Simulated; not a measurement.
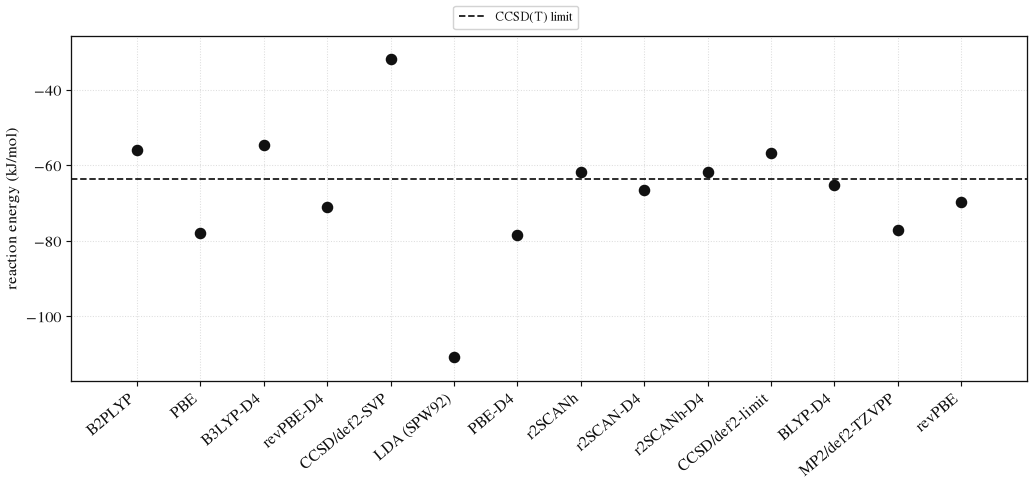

Electronic reaction energy of CH₄BClO (COBCl) + HO ([OH]) [doublet] → CH₃BClO (CO[B]Cl) [doublet] + H₂O (O) (SMILES in brackets) at several levels (functionals in def2-TZVPP unless a basis is named), isolated molecules at PBE0-D4 triple-zeta geometries, minima by their frequencies, no zero-point or thermal terms. The line is frozen-core CCSD(T) at the basis limit (MP2 extrapolated from triple and quadruple zeta, plus CCSD(T) less MP2 in a smaller set). B2PLYP holds a correlation term that converges slowly with the basis, so part of the distance to the limit is basis error. No dispersion term is added to B2PLYP, PBE, r2SCANh and revPBE. The distance of CCSD/def2-SVP and MP2/def2-TZVPP to the limit includes basis error. The limit lies 10.6 kJ/mol from CCSD(T)/def2-TZVPP, so the line itself is uncertain by a part of that.

> What range do the values span, the line included?

From −110.9 kJ/mol (LDA (SPW92)) to −32.0 kJ/mol (CCSD/def2-SVP).

> Give the values.

```csv
level,kJ/mol,less CCSD(T) limit
B2PLYP,−56.1,7.5
PBE,−77.9,−14.3
B3LYP-D4,−54.7,8.9
revPBE-D4,−71.0,−7.5
CCSD/def2-SVP,−32.0,31.6
LDA (SPW92),−110.9,−47.3
PBE-D4,−78.4,−14.8
r2SCANh,−61.8,1.7
r2SCAN-D4,−66.6,−3.1
r2SCANh-D4,−61.8,1.7
CCSD/def2-limit,−56.9,6.7
BLYP-D4,−65.1,−1.6
MP2/def2-TZVPP,−77.1,−13.6
revPBE,−69.8,−6.3
CCSD(T) limit,−63.6,0.0
```

Note: one conformer of each flexible molecule.
